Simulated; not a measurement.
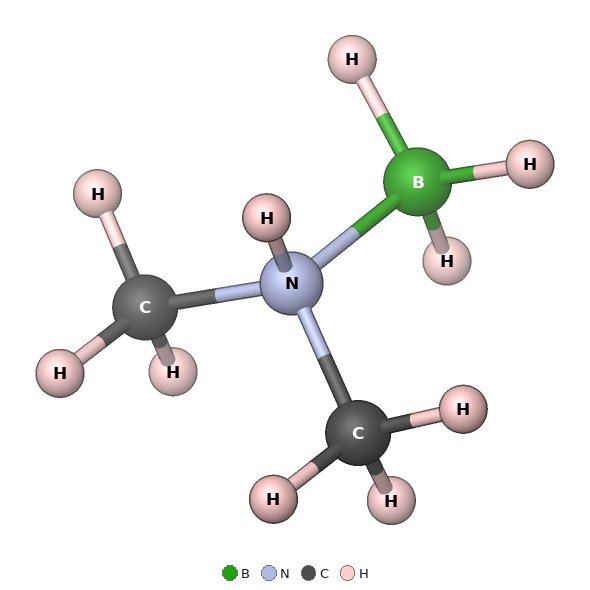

Atoms fade into the background with distance from the viewer. The geometry was computed by an optimisation with PBE0-D4/def2-TZVP.

Which symmetry elements does this geometry have?

Answer. It has 1 mirror plane, so the point group is Cs. The group has 2 operations. The geometry is achiral, and symmetry allows a dipole moment.

Run time: a run of the PBE0-D4/def2-TZVP relaxation behind this (14 atoms in its input) took 19 s on 4 threads of Arm Neoverse V1. The host was shared, and the program was a development build.
